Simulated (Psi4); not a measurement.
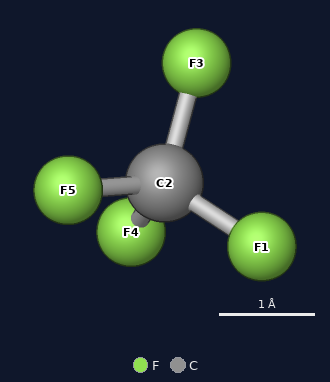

*The structure (ball-and-stick view, seen at a tilt; atoms are numbered from 1 in the order of the input).*

Bond lengths as drawn: C–F 1.32 Å.

Energy and gradient calculation of CF₄

CF₄, multiplicity 3, computed with SVWN5/aug-cc-pVDZ, UKS (Psi4 1.11).

The run did not end well. The geometry is that of the parent species in another charge or spin state. The geometry comes from this level: PBE0-D4/def2-TZVP.

### Log
```
Psi4 1.11 release

gradient() will perform analytic gradient computation.

   => Loading Basis Set <=

    Name: AUG-CC-PVDZ
    Role: ORBITAL
    Keyword: BASIS

         ---------------------------------------------------------
                                   SCF
                              UKS Reference
                        1 Threads,   1525 MiB Core
         ---------------------------------------------------------

  ==> Geometry <==

    Molecular point group: c1
    Full point group: C1

    Geometry (in Angstrom), charge = 0, multiplicity = 3:

       Center              X                  Y                   Z               Mass
    ------------   -----------------  -----------------  -----------------  -----------------
         F           -0.860100000000     0.040043181323     0.997821590662    18.998403162730
         C            0.000000000000     0.000043181323     0.000021590662    12.000000000000
         F            1.147500000000    -0.486556818677     0.428421590662    18.998403162730
         F           -0.474000000000    -0.771256818677    -0.957878409338    18.998403162730
         F            0.186600000000     1.217743181323    -0.468378409338    18.998403162730

  Running in c1 symmetry.

  Rotational constants: A =      0.19156  B =      0.19156  C =      0.19155 [cm^-1]
  Rotational constants: A =   5742.87692  B =   5742.72500  C =   5742.60713 [MHz]
  Nuclear repulsion =  206.220055212762844

  Charge       = 0
  Multiplicity = 3
  Electrons    = 42
  Nalpha       = 22
  Nbeta        = 20

  ==> Algorithm <==

  SCF Algorithm Type is PK.
  DIIS enabled.
  MOM disabled.
  Fractional occupation disabled.
  Guess Type is SAD.
  Energy threshold   = 1.00e-09
  Density threshold  = 1.00e-08
  Integral threshold = 1.00e-12

  ==> Primary Basis <==

  Basis Set: AUG-CC-PVDZ
    Blend: AUG-CC-PVDZ
    Number of shells: 45
    Number of basis functions: 115
    Number of Cartesian functions: 125
    Spherical Harmonics?: true
    Max angular momentum: 2

  ==> DFT Potential <==

   => LibXC <=

    Version 7.1.2

   => Composite Functional: SVWN5 <=

    Slater exchange
    Vosko, Wilk & Nusair (VWN5)

    Deriv               =              1
    GGA                 =          FALSE
    Meta                =          FALSE

    Exchange Hybrid     =          FALSE
    MP2 Hybrid          =          FALSE

   => Exchange Functionals <=

    1.0000         XC_LDA_X

   => Correlation Functionals <=

    1.0000     XC_LDA_C_VWN

   => LibXC Density Thresholds  <==

    XC_LDA_C_VWN:  1.00E-15
    XC_LDA_X:  1.00E-15

   => Molecular Quadrature <=

    Radial Scheme          =       TREUTLER
    Pruning Scheme         =           NONE
    Nuclear Scheme         =       TREUTLER

    Blocking Scheme        =         OCTREE
    BS radius alpha        =              1
    Pruning alpha          =              1
    Radial Points          =             99
    Spherical Points       =            590
    Total Points           =         284477
    Total Blocks           =           2120
    Max Points             =            256
    Max Functions          =            115
    Weights Tolerance      =       1.00E-15

  ==> Integral Setup <==

  Using in-core PK algorithm.
   Calculation information:
      Number of atoms:                   5
      Number of AO shells:              45
      Number of primitives:            125
      Number of atomic orbitals:       125
      Number of basis functions:       115

      Integral cutoff                 1.00e-12
      Number of threads:                 1

  Performing in-core PK
  Using 44495570 doubles for integral storage.
  We computed 534845 shell quartets total.
  Whereas there are 536130 unique shell quartets.

  ==> DiskJK: Disk-Based J/K Matrices <==

    J tasked:                  Yes
    K tasked:                   No
    wK tasked:                  No
    Memory [MiB]:             1029
    Schwarz Cutoff:          1E-12

  Cached 50.0% of DFT collocation blocks in 0.108 [GiB].

  Minimum eigenvalue in the overlap matrix is 1.5913502516E-03.
  Reciprocal condition number of the overlap matrix is 2.1778919429E-04.
    Using symmetric orthogonalization.

  ==> Pre-Iterations <==

  SCF Guess: Superposition of Atomic Densities via on-the-fly atomic UHF (no occupation information).

   -------------------------
    Irrep   Nso     Nmo
   -------------------------
     A        115     115
   -------------------------
    Total     115     115
   -------------------------

  ==> Iterations <==

                        Total Energy        Delta E     RMS |[F,P]|

   @UKS iter SAD:  -434.66994037330153   -4.34670e+02   0.00000e+00
   @UKS iter   1:  -434.25964055591669    4.10300e-01   2.71199e-03 DIIS/ADIIS
   @UKS iter   2:  -433.77988107348466    4.79759e-01   9.80734e-03 DIIS/ADIIS
   @UKS iter   3:  -434.22115784201333   -4.41277e-01   3.61988e-03 DIIS/ADIIS
   @UKS iter   4:  -434.22576708177792   -4.60924e-03   3.54827e-03 DIIS/ADIIS
   @UKS iter   5:  -434.26679076711565   -4.10237e-02   2.11490e-03 DIIS/ADIIS
   @UKS iter   6:  -434.25194541993756    1.48453e-02   2.67469e-03 DIIS/ADIIS
   @UKS iter   7:  -434.27007755725487   -1.81321e-02   2.01472e-03 DIIS/ADIIS
   @UKS iter   8:  -434.26844508349035    1.63247e-03   2.01607e-03 DIIS/ADIIS
   @UKS iter   9:  -434.27388914221081   -5.44406e-03   1.83111e-03 DIIS/ADIIS
[... 81 lines of further cycles ...]
   @UKS iter  91:  -434.27162559415444   -1.17785e-03   1.88933e-03 DIIS/ADIIS
   @UKS iter  92:  -434.27670130059357   -5.07571e-03   1.73737e-03 DIIS/ADIIS
   @UKS iter  93:  -434.27611529673936    5.86004e-04   1.76405e-03 DIIS/ADIIS
   @UKS iter  94:  -434.26888574343729    7.22955e-03   2.01669e-03 DIIS/ADIIS
   @UKS iter  95:  -434.27183792248758   -2.95218e-03   1.90213e-03 DIIS/ADIIS
   @UKS iter  96:  -434.27091636585294    9.21557e-04   1.95582e-03 DIIS/ADIIS
   @UKS iter  97:  -434.26942835783848    1.48801e-03   1.95113e-03 DIIS/ADIIS
   @UKS iter  98:  -434.27310921490982   -3.68086e-03   1.83921e-03 DIIS/ADIIS
   @UKS iter  99:  -434.27097072698228    2.13849e-03   1.88683e-03 DIIS/ADIIS
   @UKS iter 100:  -434.27112530192341   -1.54575e-04   1.88475e-03 DIIS/ADIIS

PsiException: Could not converge SCF iterations in 100 iterations.

  Failed to converge.

psi4.driver.p4util.exceptions.SCFConvergenceError: Could not converge SCF iterations in 100 iterations.

Printing out the relevant lines from the Psithon --> Python processed input file:
    core.set_global_option("D_CONVERGENCE", 1e-08)
    core.set_global_option("SCF_TYPE", "pk")
    core.set_global_option("DFT_RADIAL_POINTS", 99)
    core.set_global_option("DFT_SPHERICAL_POINTS", 590)
    core.set_global_option("MAXITER", 100)
--> result, w = gradient("scf", dft_functional={"name": "SVWN5", "x_functionals": {"LDA_X": {}}, "c_functionals": {"LDA_C_VWN": {}}}, return_wfn=True)
    oeprop(w, "QUADRUPOLE", "LOWDIN_CHARGES", "MAYER_INDICES")
    print_variables()

!-------------------------------------------------------!
!                                                       !
!  Could not converge SCF iterations in 100 iterations. !
!                                                       !
!-------------------------------------------------------!

    Psi4 run time: 0:01:27.80
```

This output came from the following input.

### Input file (input.in)
```
memory 1600 MB

molecule {
  0 3
  F     -0.850100     0.025300     0.989500
  C      0.010000    -0.014700    -0.008300
  F      1.157500    -0.501300     0.420100
  F     -0.464000    -0.786000    -0.966200
  F      0.196600     1.203000    -0.476700
  symmetry c1
}

set {
  basis                aug-cc-pVDZ
  reference            uks
  puream               true
  e_convergence        1e-09
  d_convergence        1e-08
  scf_type             pk
  dft_radial_points    99
  dft_spherical_points 590
  maxiter              100
}

result, w = gradient("scf", dft_functional={"name": "SVWN5", "x_functionals": {"LDA_X": {}}, "c_functionals": {"LDA_C_VWN": {}}}, return_wfn=True)
oeprop(w, "QUADRUPOLE", "LOWDIN_CHARGES", "MAYER_INDICES")
print_variables()
```

Launch command:
```bash
psi4 input.in input.out -n 1
```

### What the run reported

| quantity | value |
| --- | --- |
| outcome | not converged |
| hardware | 1 thread of Intel Xeon (Granite Rapids), 12 GiB of memory available, shared host |
| wall time | 89 s |
| peak memory | 0.68 GiB |

The run did not converge: “Could not converge SCF iterations in 100 iterations.” Its last values are not results.
